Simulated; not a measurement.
# Two self-consistent states of ScRuO2

An SCF can end in more than one state. Here ScRuO2, a known structure type filled with other elements, at an estimated volume, is run from each state found earlier: which lies lowest, and what else changes?

Program: an electronic-structure code. Level of theory: DFT, LDA, spin-orbit coupling, plane waves, PAW. These are calculated values, not measurements.

## Step 1: The system as given

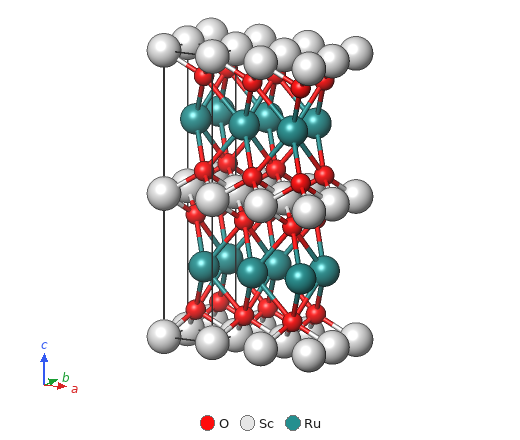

The structure slightly off an axis: oxygen red, scandium white, ruthenium teal. 3×2×1 cells are drawn.

The structure is hexagonal, space group P6_3/mmc (No. 194). The conventional cell has a = 2.797 Å, b = 2.797 Å, c = 11.002 Å, α = 90.00°, β = 90.00°, γ = 120.00°. O (site symmetry 3m) has 3 Sc at 1.86 Å and 3 Ru at 2.44 Å as nearest neighbours. Around Sc (site symmetry -3m) lie 6 O at 1.86 Å. Around Ru (site symmetry -6m2) lie 6 O at 2.44 Å and 6 Ru at 2.80 Å.

As a file:

```
O Sc Ru
1.0
     2.79730    0.00000    0.00000
    -1.39865    2.42253    0.00000
     0.00000    0.00000   11.00161
O Sc Ru
4 2 2
Direct
  0.33330 0.66670 0.08370
  0.66660 0.33330 0.58370
  0.33330 0.66670 0.41630
  0.66670 0.33340 0.91630
  0.00000 0.00000 0.00000
  0.00000 0.00000 0.50000
  0.66670 0.33330 0.25000
  0.33340 0.66670 0.75000
```

The states: A, Ru7 along (0.00, 0.00, 1.00), Ru8 along (0.00, 0.00, 1.00) (spin-orbit spin); B, Ru7 along (0.00, 0.00, 1.00), Ru8 along (0.00, 0.00, -1.00) (spin-orbit spin). Each run reads its own saved solution as saved_state.

## Step 2: State A: the run

File input.yaml:

```yaml
crystal:
  lattice:
    - [2.797298, 0.0, 0.0]
    - [-1.398649, 2.422532, 0.0]
    - [0.0, 0.0, 11.001615]
  atoms:
    - { symbol: O, position: [0.3333, 0.6667, 0.0837] }
    - { symbol: O, position: [0.6666, 0.3333, 0.5837] }
    - { symbol: O, position: [0.3333, 0.6667, 0.4163] }
    - { symbol: O, position: [0.6667, 0.3334, 0.9163] }
    - { symbol: Sc, position: [0.0, 0.0, 0.0] }
    - { symbol: Sc, position: [0.0, 0.0, 0.5] }
    - { symbol: Ru, position: [0.6667, 0.3333, 0.25], spin: 2, spin_axis: [0.0, 0.0, 1.0] }
    - { symbol: Ru, position: [0.3334, 0.6667, 0.75], spin: 2, spin_axis: [0.0, 0.0, 1.0] }
kpoints:
  mp_grid: { grid: [7, 7, 2], shift: [0.0, 0.0, 0.5] }
magnetization:
  noncollinear: true
  spin_orbit: true
scf:
  occupations: { method: fermi_dirac }
  lower_state_search: "off"
  max_iter: 200
hamiltonian:
  pseudopotentials: { kind: paw_fr }
  xc: lda
basis:
  ecutwfc: 420
  fft_grid_basis: typed
output:
  forces: true
  stress: true
  eigenvalues: true
  bader: true
  populations: true
  elf: true
  write_potential: true
  volumetric_format: npy
  dos:
    e_range: [-12, 8]
    de: 0.05
    projected: { site_lists: { O: [O], Ru: [Ru], Sc: [Sc] } }
    method: { smearing: { sigma: 0.1, scheme: gaussian } }
checkpoint:
  read: saved_state
```

The log of the run, cut to the lines that bear on the results:

```text
Warning: output.stress: scf.convergence.dr2_threshold = 1e-7 eV (the SCF's general default) is looser than the 8e-10 eV advised for a printed stress (1e-10 eV for each atom of the cell: 8). What an SCF threshold leaves in a stress goes as its square root, and in the free energy as the [...]
Warning: RAYON_NUM_THREADS=4 ignored (pool sized by the plan → 4); use --threads N
[...]
Pseudopotentials: kind: paw_fr
Pseudopotential: O, paw_fr, valence charge 6, recommended cutoff 420 eV (normal), O.paw#standard-fr
Pseudopotential: Sc, paw_fr, valence charge 11, recommended cutoff 420 eV (normal), Sc.paw#standard-fr
Pseudopotential: Ru, paw_fr, valence charge 16, recommended cutoff 420 eV (normal), Ru.paw#standard-fr
Functional definition: SPW92
[...]
Crystal: 8 atoms, lattice volume = 74.553 Å³
Basis set: ecut = 420 eV, 1453 PW (Γ)
Bands: 94, of which v1, the nominal top of the filled ones, is band 78 counted from 1 (77 counted from 0)
Symmetry: 1 space group operations
Magnetic group: BNS 1.1 (UNI 1), of the structure as read, at distance tolerance 4.2e-5 Å
k-points: 98
Projection manifold: j_resolved (fully-relativistic pseudo-atomic orbitals)
[...]
Starting moments: Σ|m| = 4 μB on 2 of 8 sites; this step starts from the density that it was given
[...]
SCF iter   1: F=—  HF=-17916.364945 eV  |F-HF|=—  |Δ(HF+E_count)|=         —  Δρ=9.59e-3  dr2=4.82e-3  dr2_m=1.62e-2  ethr=7.00e-6  |M|=4.31e0 ∫|m|=4.33e0 μB  |m|>n=0.0e0 m-floor=0.0e0 τ_xc=4.9e-18  β_m=0.30  ⟨swp⟩=2.1  Hψ=58795  notcnv=0
[...]
Entropy (-TS):   -0.148633 eV (-18.579 meV/atom)
Fermi energy:    18.571859 eV
[...]
--- Forces (eV/Å), atoms counted from 1 ---
  atom   1  O      0.00249469    -0.00053304     5.42281165
  atom   2  O      0.00175814     0.00201395     5.42307059
  atom   3  O      0.00170197    -0.00193111    -5.42272722
  atom   4  O     -0.00111259    -0.00298319    -5.42315504
  atom   5  Sc    -0.00236574     0.00389642     0.00033425
  atom   6  Sc    -0.00460653     0.00001529    -0.00033416
  atom   7  Ru     0.00118801    -0.00067353    -0.00000291
  atom   8  Ru     0.00094208     0.00019520     0.00000286
[...]
--- Stress (GPa, compression-positive) ---
       83.885039      -0.005818       0.007985
       -0.005818      83.877469       0.013920
        0.007985       0.013920      61.917798
  P = ⅓ Tr σ = 76.5601 GPa (765.601 kbar)
--- Band table (eV; the first three rows and the last of 98) ---
[...]
--- Löwdin populations: 8 sites ---
  site symbol       q [e]
     0      O      6.5489
     1      O      6.5489
     2      O      6.5489
     3      O      6.5488
     4     Sc     10.2859
     5     Sc     10.2859
     6     Ru     15.4868
     7     Ru     15.4868
  spilling = 0.003324 (of n_electrons = 78.000000)
--- Bader charges: 8 sites ---
  site symbol  charge [e]  shift [e]  m_x [muB]  m_y [muB]  m_z [muB]
     0      O     -1.1958     0.0036     0.0000     0.0000     0.1393
     1      O     -1.1958     0.0036     0.0000     0.0000     0.1393
     2      O     -1.1958     0.0036     0.0000     0.0000     0.1393
     3      O     -1.1958     0.0036     0.0000     0.0000     0.1393
     4     Sc      1.8340     0.0076     0.0000     0.0000     0.0171
     5     Sc      1.8340     0.0076     0.0000     0.0000     0.0171
     6     Ru      0.5577     0.0004     0.0000     0.0000     1.8559
     7     Ru      0.5577     0.0004     0.0000     0.0000     1.8559
  estimated error of the sums over rays = 7.2e-4 e
```

It took 54 s on 4 threads of an x86-64 CPU, shared host; peak memory 1.7 GiB.

## Step 3: What state A looks like

Counts of states in windows (eV from the Fermi level; Gaussian smearing of 0.1 eV), total and projected:

| from | to | total | O p | Ru d | Sc d |
| --- | --- | --- | --- | --- | --- |
| -8.0 | -7.0 | 4.05 | 2.62 | 0.25 | 0.76 |
| -7.0 | -6.0 | 7.49 | 5.10 | 0.86 | 1.11 |
| -6.0 | -5.0 | 4.60 | 3.08 | 0.80 | 0.40 |
| -5.0 | -4.0 | 5.75 | 3.88 | 1.27 | 0.24 |
| -4.0 | -3.0 | 3.39 | 1.54 | 1.62 | 0.08 |
| -3.0 | -2.0 | 1.98 | 0.35 | 1.50 | 0.04 |
| -2.0 | -1.0 | 3.35 | 0.61 | 2.57 | 0.07 |
| -1.0 | 0.0 | 6.11 | 0.91 | 4.89 | 0.12 |
| 0.0 | 1.0 | 5.29 | 0.53 | 4.51 | 0.11 |
| 1.0 | 2.0 | 1.13 | 0.09 | 0.81 | 0.03 |
| 2.0 | 3.0 | 1.66 | 0.25 | 0.18 | 0.41 |

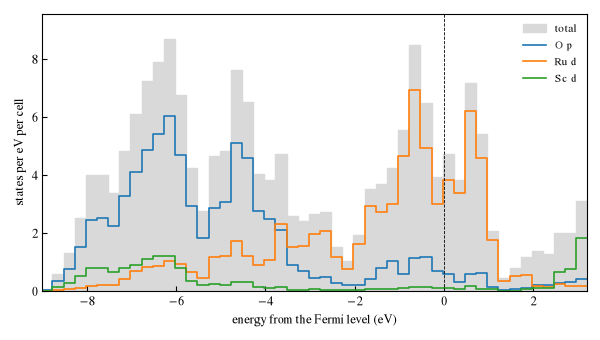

Total and projected density of states, in bins of 0.25 eV.

By element, from the tables in the log (a charge is positive for electrons lost):

| element | atoms | Bader charge (e) | Bader volume (Å³) | Löwdin charge (e) | Bader moment, size (μB) |
| --- | --- | --- | --- | --- | --- |
| O | 4 | -1.20 | 8.4 | -0.55 | 0.14 |
| Sc | 2 | +1.83 | 6.4 | +0.71 | 0.02 |
| Ru | 2 | +0.56 | 14.1 | +0.51 | 1.86 |

The Löwdin projection spills 0.3 % of the electrons and depends on the orbitals chosen; where it disagrees with Bader's partition, neither is an observable.

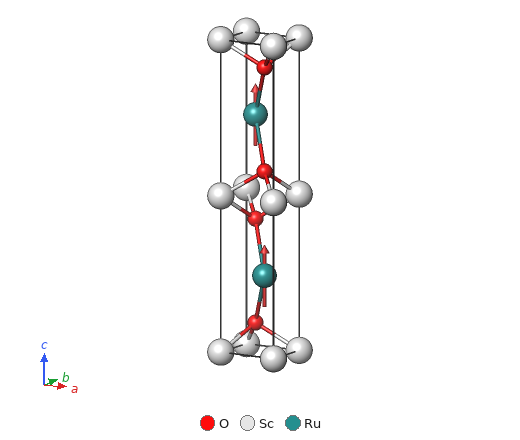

Site moments over 0.3 μB, as arrows (values hang on how the density is shared out, so they can differ from the log's spheres), along their computed directions.

## Step 4: Run from state B

input.yaml: that of step 2 with these lines changed.

```diff
@@ -13,5 +13,16 @@
     - { symbol: Ru, position: [0.6667, 0.3333, 0.25], spin: 2, spin_axis: [0.0, 0.0, 1.0] }
-    - { symbol: Ru, position: [0.3334, 0.6667, 0.75], spin: 2, spin_axis: [0.0, 0.0, 1.0] }
+    - { symbol: Ru, position: [0.3334, 0.6667, 0.75], spin: -2, spin_axis: [0.0, 0.0, 1.0] }
 kpoints:
   mp_grid: { grid: [7, 7, 2], shift: [0.0, 0.0, 0.5] }
+  band_path:
+    path:
+      - [0.0, 0.0, 0.0]
+      - [0.49999993, 9.0e-08, 0.0]
+      - [0.33333329, 0.33333347, 0.0]
+      - [0.0, 0.0, 0.0]
+      - [0.0, 0.0, 0.5]
+      - [0.49999993, 9.0e-08, 0.5]
+      - [0.33333329, 0.33333347, 0.5]
+      - [0.0, 0.0, 0.5]
+    npoints: 7
 magnetization:
```

The log of the run, cut to the lines that bear on the results:

```text
Warning: output.stress: scf.convergence.dr2_threshold = 1e-7 eV (the SCF's general default) is looser than the 8e-10 eV advised for a printed stress (1e-10 eV for each atom of the cell: 8). What an SCF threshold leaves in a stress goes as its square root, and in the free energy as the [...]
Warning: RAYON_NUM_THREADS=4 ignored (pool sized by the plan → 4); use --threads N
[...]
[... 5 set-up lines as earlier in the session ...]
[...]
Crystal: 8 atoms, lattice volume = 74.553 Å³
Basis set: ecut = 420 eV, 1453 PW (Γ)
Bands: 94, of which v1, the nominal top of the filled ones, is band 78 counted from 1 (77 counted from 0)
[... 1 set-up line as earlier in the session ...]
[...]
       83.897071      -0.005819       0.007990
       -0.005819      83.889598       0.013870
        0.007997       0.013866      61.537236
  P = ⅓ Tr σ = 76.4413 GPa (764.413 kbar)
--- Band table (eV; the first three rows and the last of 98) ---
[...]
--- Löwdin populations: 8 sites ---
  site symbol       q [e]
     0      O      6.5472
     1      O      6.5472
     2      O      6.5472
     3      O      6.5472
     4     Sc     10.2861
     5     Sc     10.2862
     6     Ru     15.4899
     7     Ru     15.4899
  spilling = 0.003321 (of n_electrons = 78.000000)
--- Bader charges: 8 sites ---
  site symbol  charge [e]  shift [e]  m_x [muB]  m_y [muB]  m_z [muB]
     0      O     -1.1945     0.0036     0.0000     0.0000     0.1198
     1      O     -1.1945     0.0036     0.0000     0.0000    -0.1198
     2      O     -1.1945     0.0036     0.0000     0.0000     0.1198
     3      O     -1.1945     0.0036     0.0000     0.0000    -0.1198
     4     Sc      1.8333     0.0076     0.0000     0.0000     0.0000
     5     Sc      1.8334     0.0076     0.0000     0.0000     0.0000
     6     Ru      0.5557     0.0004    -0.0004     0.0002     1.8596
     7     Ru      0.5557     0.0004     0.0005    -0.0002    -1.8596
  estimated error of the sums over rays = 7.3e-4 e
```

It took 68 s on 4 threads of an x86-64 CPU, shared host; peak memory 1.7 GiB.

## Step 5: What state B looks like

States per cell by energy window, from dos.tsv and pdos.tsv (Gaussian smearing of 0.1 eV; eV from the Fermi level):

| from | to | total | O p | Ru d | Sc d |
| --- | --- | --- | --- | --- | --- |
| -8.0 | -7.0 | 4.03 | 2.62 | 0.23 | 0.76 |
| -7.0 | -6.0 | 7.65 | 5.21 | 0.88 | 1.12 |
| -6.0 | -5.0 | 4.07 | 2.74 | 0.68 | 0.34 |
| -5.0 | -4.0 | 6.16 | 4.12 | 1.40 | 0.26 |
| -4.0 | -3.0 | 3.35 | 1.47 | 1.65 | 0.08 |
| -3.0 | -2.0 | 1.88 | 0.33 | 1.43 | 0.04 |
| -2.0 | -1.0 | 3.54 | 0.67 | 2.68 | 0.07 |
| -1.0 | 0.0 | 5.99 | 0.86 | 4.85 | 0.12 |
| 0.0 | 1.0 | 5.29 | 0.54 | 4.50 | 0.11 |
| 1.0 | 2.0 | 1.09 | 0.09 | 0.77 | 0.03 |
| 2.0 | 3.0 | 1.67 | 0.24 | 0.18 | 0.43 |

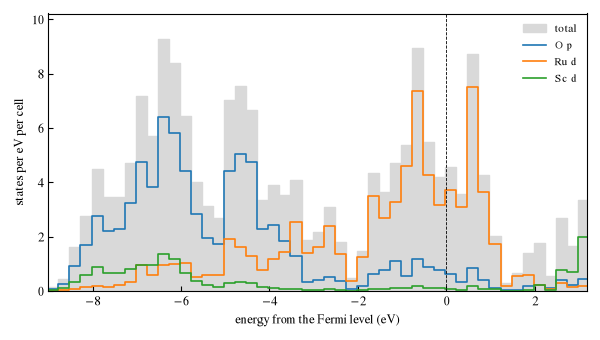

Total and projected density of states, in bins of 0.25 eV.

By element, from the tables in the log (a charge is positive for electrons lost):

| element | atoms | Bader charge (e) | Bader volume (Å³) | Löwdin charge (e) | Bader moment, size (μB) |
| --- | --- | --- | --- | --- | --- |
| O | 4 | -1.19 | 8.4 | -0.55 | 0.12 |
| Sc | 2 | +1.83 | 6.4 | +0.71 | 0.00 |
| Ru | 2 | +0.56 | 14.1 | +0.51 | 1.86 |

Löwdin charges rest on a small set of atomic orbitals that misses 0.3 % of the electrons, so they need not add up to the cell's charge and can differ from Bader's even in sign.

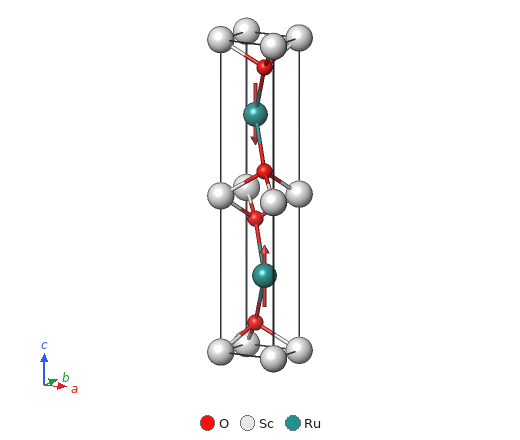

Site moments over 0.3 μB, as arrows (values hang on how the density is shared out, so they can differ from the log's spheres), along their computed directions.

## Step 6: Results

| state | free energy (meV/atom) | largest site moment (μB) | size of the net moment (μB/cell) | gap (eV) | pressure (GPa) | largest force (eV/Å) | SCF cycles |
| --- | --- | --- | --- | --- | --- | --- | --- |
| A | 2.4 | 1.86 | 4.30 | metal | 76.6 | 5.42 | 10 |
| B | 0.0 | 1.86 | 0.00 | metal | 76.4 | 5.42 | 10 |

What this shows: State B wins by 2.4 meV per atom over A. Every run converged, so convergence alone does not show that a state is the lowest.

Keep in mind: the k mesh is coarse if the cell is a metal; atoms or cell far from equilibrium; the SCF threshold is loose for a stress.
